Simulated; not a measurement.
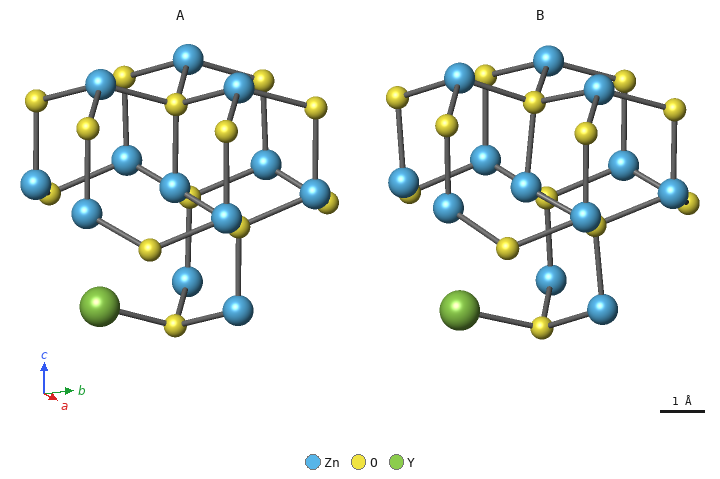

Two geometries of a defect cell of composition Zn$_{47}$O$_{47}$Y (cell charge +1), drawn at one scale. One is the start of a relaxation, the other its converged end. A ball-and-stick model of the atoms within 4.2 Å of the atom that moves most (axes of the cell of the calculation (origin shifted)), seen slightly off an axis.

Theory: DFT, PBEsol, PAW, plane waves. (plane-wave cutoff 420 eV; k-point mesh 1 × 1 × 1; mesh shifted by (0.25, 0.25, 0.25); no spin polarisation; atoms relaxed in a fixed cell; force threshold 0.03 eV/Å; at most 80 steps)

**Which of the two is the end point?**

Structure B is the relaxed one. The atoms of the start lie slightly off their symmetric places, so part of the fall in energy undoes that. The energy falls by 1.812 eV per cell of the calculation in 6 geometry steps. The largest force component goes from 3.5 to 0.022 eV/Å. A Zn atom moves most: 0.24 Å roughly along [1 −3 1]. By element the largest moves are Zn 0.24 Å, O 0.20 Å, Y 0.09 Å. The cell doesn't change. Some distances before and after: O–Y 1.955 → 2.095 Å, O–Zn 1.925 → 2.011 Å, O–Zn 2.037 → 1.968 Å, O–Zn 2.021 → 1.961 Å. Bond angles that change, for instance: O–Zn–O 108.8° → 100.9°, Zn–O–Zn 109.6° → 103.2°, Zn–O–Zn 109.4° → 103.1°. The run took 6.8 s on 1 × NVIDIA GB200 with 8 threads of Arm Neoverse-V2, peak memory 2 GiB.

Limits of the set-up: the cell is charged, on a uniform background, and energies carry no finite-size correction.
